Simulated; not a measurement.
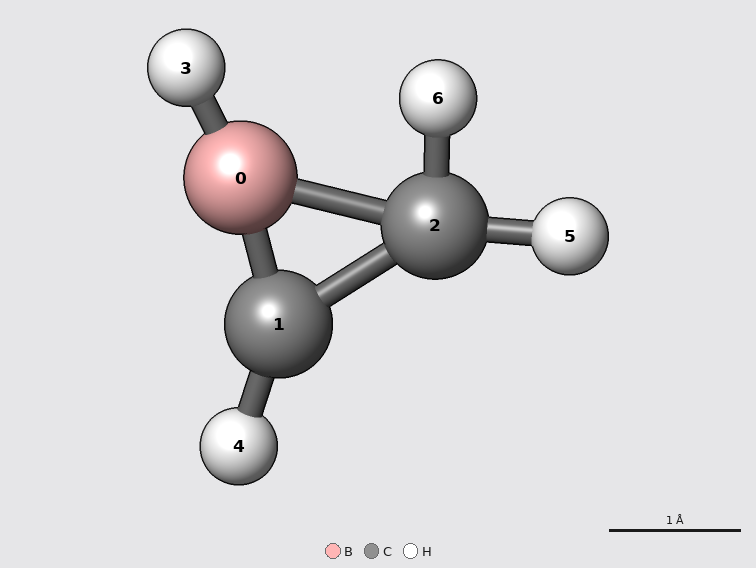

The picture shows the input geometry. Atoms are numbered from 0, in the order of the input.

Input:

```yaml
crystal:
  periodic: [false, false, false]
  atoms:
    - {symbol: B, position_ang: [-0.627008, -0.143278, -0.555971]}
    - {symbol: C, position_ang: [0.400281, 0.437726, -0.715356]}
    - {symbol: C, position_ang: [0.314821, -0.047487, 0.648353]}
    - {symbol: H, position_ang: [-1.483985, -0.566268, -0.613721]}
    - {symbol: H, position_ang: [1.018658, 0.958647, -1.340816]}
    - {symbol: H, position_ang: [0.832211, -0.070554, 1.544034]}
    - {symbol: H, position_ang: [-0.454979, -0.568786, 1.033477]}
basis:
  gaussian: {orbitals: def2-SVP}
total_charge: 1
hamiltonian: {xc: pbe, dispersion: d4}
relax: {f_tol: 0.03, max_steps: 250}
```

Command:

```sh
dft run in.yaml --threads 2 --pin off --events-out ev --progress --plain --max-ram 4352MiB
```

Output (its end):

```
mean field -2799.05706039 eV, -102.8634497001 hartree, gradient 1.4e-5 eV, S^2 0.000000; 1 other end points of the search recorded, 0 dependent functions left out
the calculation of the forces begins
reference -2799.05708822 eV, -102.8634507230 hartree; 10, 10 occupied and 52, 52 virtual orbitals, 702 factors
Total energy: -2799.12215088 eV, -102.8658417318 hartree
Atom 0 at    -0.788480    -0.225881    -0.557310 Å, force    -0.015075    -0.006821    -0.003855 eV/Å
Atom 1 at     0.482908     0.460172    -0.652143 Å, force     0.017675     0.009817     0.001917 eV/Å
Atom 2 at     0.406514     0.006536     0.627627 Å, force    -0.009922    -0.010311     0.007073 eV/Å
Atom 3 at    -1.863116    -0.742215    -0.674107 Å, force     0.005507     0.002320     0.002521 eV/Å
Atom 4 at     1.242091     1.029762    -1.202792 Å, force    -0.002579    -0.000525    -0.003176 eV/Å
Atom 5 at     1.066844     0.057897     1.518269 Å, force     0.002465     0.003599    -0.003131 eV/Å
Atom 6 at    -0.546761    -0.586271     0.940455 Å, force     0.001929     0.001921    -0.001350 eV/Å
Dipole moment:    -0.063053    -0.099432     0.206359 e Å
```

Time and hardware: the run behind this (7 atoms in its input) needed 8.5 s on 2 threads of Arm Neoverse V1. The host was shared, and the program was a development build.
